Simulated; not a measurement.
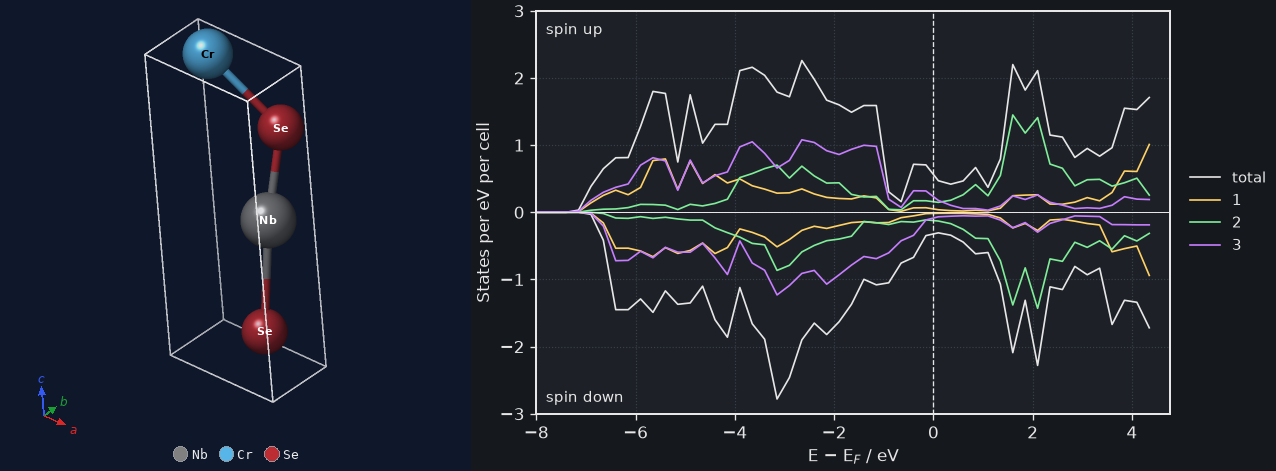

Density of states, beside the structure. Energies are counted from the Fermi level. The partial curves are projected on Löwdin-orthogonalised atomic shells. Spin-down states are drawn negative.

The material is NbCrSe$_{2}$, space group P1, 4 atoms in the cell, a cell with substituted atoms.

Computed with an electronic-structure code: DFT with r2SCAN, PAW plane waves, Ueff = 6.46 eV on Cr d; Ueff = 3.92 eV on Nb d, spin-polarised, 6×6×3 k mesh, 500 eV cutoff, cold smearing of 0.042 eV.

Q: Assign each number in the legend. The candidates: Cr 3d, Nb 4d, Se 4p.

A: 1 is Cr 3d; 2 is Nb 4d; 3 is Se 4p.

Q: Metal or insulator, and how many states lie at the Fermi level?

A: It is a metal. The density of states at the Fermi level is about 0.91 per eV and cell (mean within 0.25 eV), or 0.23 per atom.

The structure was built from a prototype or by substitution, so it need not be a known phase. The atoms aren't at rest in this cell (largest force 6.7 eV/Å), so the relaxed material can differ. The cell is at 22 GPa in this functional.

The run behind this (4 atoms in its input) took 8.3 min (wall time) on one thread (processor not recorded). The program was a development build.
